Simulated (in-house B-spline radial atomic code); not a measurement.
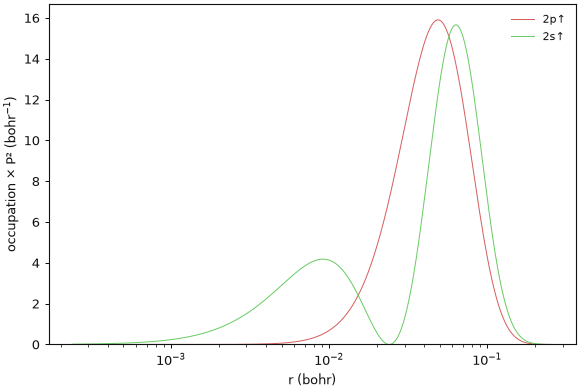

The Po⁷⁹⁺ ion; electrons: [He] 2s2 2p1 (high spin). Level of theory: non-relativistic TPSSh, spin-polarised, spherical density, exact exchange averaged over the configuration, point nucleus, basis-set limit. Computed with an in-house B-spline radial code.

The plot shows the radial probability densities P² of 2s up and 2p up, each times its occupation.

Question: Read the plot.

Answer: 2p up: outer maximum at 0.0489 bohr, ⟨r⟩ = 0.0612 bohr, 0 nodes, eigenvalue −22.12 keV; 2s up: outer maximum at 0.0634 bohr, ⟨r⟩ = 0.0729 bohr, 1 node, eigenvalue −22.34 keV.

The run behind this took 0.16 s (wall time) on one thread (processor not recorded).
